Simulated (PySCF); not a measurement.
# NMR shielding calculation of C₅H₉BrSi

- system: C₅H₉BrSi, SMILES C[Si]1(Br)CC=CC1
- method: GIAO revPBE/pcSseg-1 NMR shielding, non-relativistic, gas phase (PySCF 2.14.0)

The geometry comes from this level: GFN2-xTB. It belongs to a series of runs on one base structure; here: revPBE/pcSseg-1; guess vsap. Figures and captions count atoms from 1; the log counts them from 0 in places.

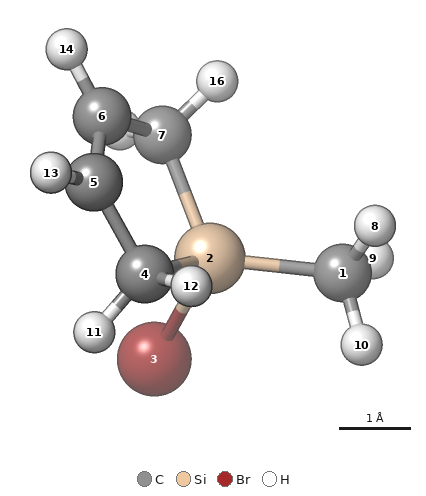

**Figure 1.** The structure as given in the input (ball-and-stick view, seen at a tilt; atoms are numbered from 1 in the order of the input).

**Input file**
```
{"job": {"kind": "nmr", "xc": "revPBE", "basis": "pcSseg-1", "pop": true, "scf": {"guess": "vsap"}}, "charge": 0, "multiplicity": 1}
C      2.280830    -0.313481     0.646438
Si     0.637663    -0.245398    -0.292602
Br     1.063927    -0.863567    -2.413177
C     -0.807090    -1.260698     0.421560
C     -1.876907    -0.230819     0.636736
C     -1.642213     1.029035     0.312624
C     -0.310360     1.406194    -0.266008
H      2.160181    -0.016651     1.683354
H      3.012318     0.346948     0.190359
H      2.692976    -1.318108     0.629295
H     -1.171157    -2.041676    -0.249061
H     -0.566715    -1.753245     1.365534
H     -2.819129    -0.556069     1.052528
H     -2.379441     1.807325     0.443662
H     -0.446629     1.847307    -1.255167
H      0.164147     2.171848     0.349998
```

The first line tells a small driver script what to run in PySCF; the rest is the geometry in Å.

Machine: 1 CPU thread, shared host.

Command:
```bash
OMP_NUM_THREADS=1 python <driver script> task.json out
```

**Output**
```
final grid: 129392 points
cycle   1  E = -3047.2133319970  dE =  9.684e+00  |g| = 5.839e+00  |ddm| = 2.040e+01
cycle   2  E = -3002.9097211607  dE =  4.430e+01  |g| = 1.213e+01  |ddm| = 2.312e+01
cycle   3  E = -3049.1248958140  dE = -4.622e+01  |g| = 5.229e+00  |ddm| = 1.135e+01
cycle   4  E = -3055.2010694630  dE = -6.076e+00  |g| = 2.932e+00  |ddm| = 7.945e+00
cycle   5  E = -3056.6494918557  dE = -1.448e+00  |g| = 2.191e+00  |ddm| = 7.903e+00
cycle   6  E = -3058.7841882034  dE = -2.135e+00  |g| = 9.093e-01  |ddm| = 7.231e+00
cycle   7  E = -3058.9868093427  dE = -2.026e-01  |g| = 3.318e-01  |ddm| = 1.564e+00
cycle   8  E = -3059.0083764943  dE = -2.157e-02  |g| = 1.228e-01  |ddm| = 3.619e-01
cycle   9  E = -3059.0107305708  dE = -2.354e-03  |g| = 7.460e-02  |ddm| = 1.448e-01
cycle  10  E = -3059.0120111586  dE = -1.281e-03  |g| = 2.219e-02  |ddm| = 7.773e-02
cycle  11  E = -3059.0121467042  dE = -1.355e-04  |g| = 1.079e-02  |ddm| = 3.806e-02
cycle  12  E = -3059.0121555163  dE = -8.812e-06  |g| = 9.429e-03  |ddm| = 1.456e-02
cycle  13  E = -3059.0121806214  dE = -2.511e-05  |g| = 9.432e-04  |ddm| = 1.021e-02
cycle  14  E = -3059.0121808904  dE = -2.689e-07  |g| = 2.528e-04  |ddm| = 1.559e-03
cycle  15  E = -3059.0121809074  dE = -1.701e-08  |g| = 7.180e-05  |ddm| = 3.859e-04
cycle  16  E = -3059.0121809087  dE = -1.273e-09  |g| = 3.641e-05  |ddm| = 1.187e-04
cycle  17  E = -3059.0121809090  dE = -3.183e-10  |g| = 9.927e-06  |ddm| = 3.973e-05
converged SCF energy = -3059.0121809090

GIAO shielding tensors (ppm)
atom      isotropic    diamagn.    paramagn.     s11        s22        s33       span
  0 C      177.626     252.347     -74.721    165.927    176.129    190.824     24.897
  1 Si     281.216     879.382    -598.166    271.155    280.276    292.217     21.062
  2 Br    2555.986    3125.359    -569.374   2422.315   2437.707   2807.935    385.620
  3 C      153.620     254.759    -101.139    140.558    148.514    171.787     31.229
  4 C       48.985     254.084    -205.099    -50.660     61.398    136.218    186.878
  5 C       49.038     254.076    -205.038    -50.671     61.506    136.279    186.950
  6 C      153.577     254.610    -101.034    140.298    148.622    171.811     31.514
  7 H       31.454      30.859       0.595     26.812     28.566     38.984     12.172
  8 H       30.973      29.265       1.708     26.809     29.093     37.018     10.209
  9 H       30.965      29.151       1.814     26.835     29.047     37.014     10.179
 10 H       29.732      30.679      -0.947     25.439     29.154     34.603      9.164
 11 H       29.865      31.318      -1.453     25.786     28.266     35.543      9.758
 12 H       25.676      30.597      -4.921     23.393     26.568     27.066      3.673
 13 H       25.676      30.629      -4.953     23.397     26.557     27.074      3.677
 14 H       29.740      30.795      -1.055     25.420     29.206     34.593      9.173
 15 H       29.863      31.421      -1.558     25.792     28.262     35.535      9.743
```

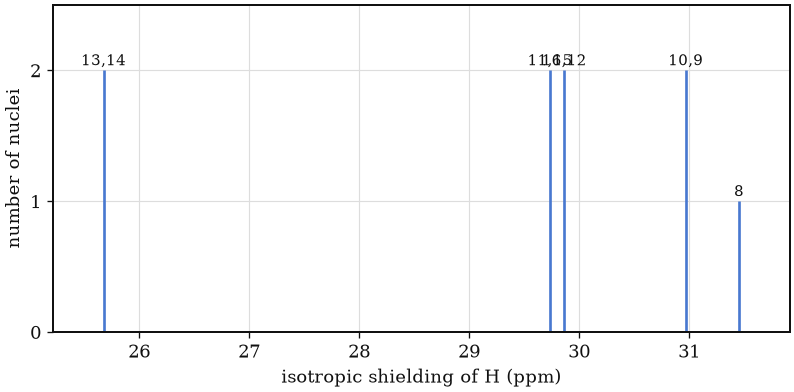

**Figure 2.** Isotropic shieldings of the hydrogen nuclei in this fixed geometry, labelled by atom number; shielding grows to the right, so chemical shift grows to the left. The least shielded is H13 (25.7 ppm), the most shielded H8 (31.5 ppm).

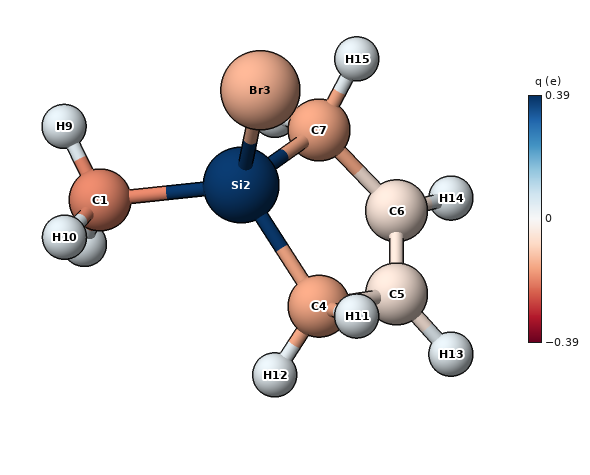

**Figure 3.** Hirshfeld charges, as the colour of each atom (ball-and-stick view, seen at an oblique angle; atoms are numbered from 1 in the order of the input). By element: C −0.19 to −0.05, Si +0.37, Br −0.14 and H +0.04 e.

**Results in brief**

```json
{"quantity": "outcome", "value": "converged"}
{"quantity": "total energy", "value": "−3059.012181 hartree"}
{"quantity": "HOMO", "value": "−6.04 eV"}
{"quantity": "LUMO", "value": "−0.37 eV"}
{"quantity": "dipole moment", "value": "2.04 D"}
{"quantity": "isotropic shielding, C", "value": "49.0 to 177.6 ppm"}
{"quantity": "isotropic shielding, Si", "value": "281.2 ppm"}
{"quantity": "isotropic shielding, Br", "value": "2556.0 ppm"}
{"quantity": "isotropic shielding, H", "value": "25.7 to 31.5 ppm"}
{"quantity": "wall time", "value": "82 s"}
{"quantity": "peak memory", "value": "0.88 GiB"}
```

**Remarks**

Settings chosen away from the usual ones: revPBE/pcSseg-1; guess vsap. Spin–orbit coupling is left out, which matters for the heavy atoms.

Hardware: one thread of Arm Neoverse N1. The machine was shared with other jobs.
